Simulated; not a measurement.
# States layer by layer in Sr/Ni(111)

The density of states of Sr/Ni(111), projected onto the atoms of each layer (RPBE, 7 × 7 k-points in the plane). Symbols along the top name the layers, the dashed line is the Fermi level. The brightest or darkest 1 % of values share one colour.

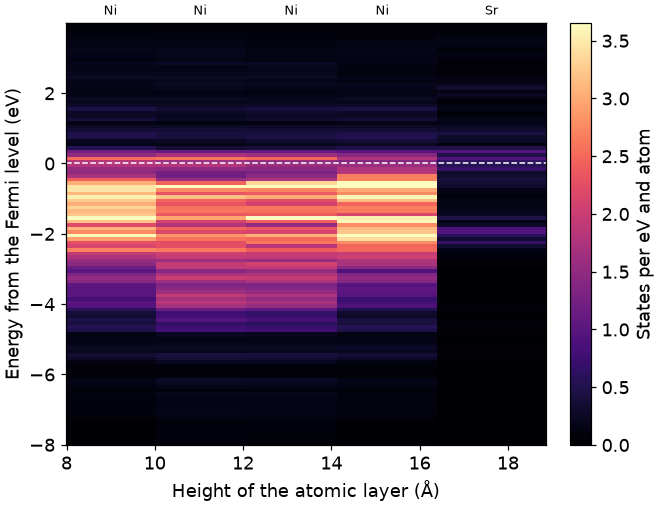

The filled Sr states in this window gather around −1.9 eV: 55 % of them lie within 0.75 eV of it. Within 1 eV of the Fermi level the Ni layers at 9.0 and 15.2 Å have the most states, 1.79 per eV and atom, and the Sr layer at 17.6 Å (one atom a cell, where full layers have four) the fewest, 0.41. There is one Sr atom to 21.5 Å² of surface. Sr sits on the upper face alone, in fcc hollows; whether it would rather sit elsewhere isn't told here. The lower face is bare.

Unless a measurement is named, the values are calculated.

Run time: 3.3 min on 8 threads of Intel Xeon 6975P-C (Granite Rapids), shared host (relaxation of atoms and DOS, RPBE, spin-polarised, SrNi16, 17 atoms, k-mesh 7×7×1, cutoff 420 eV).
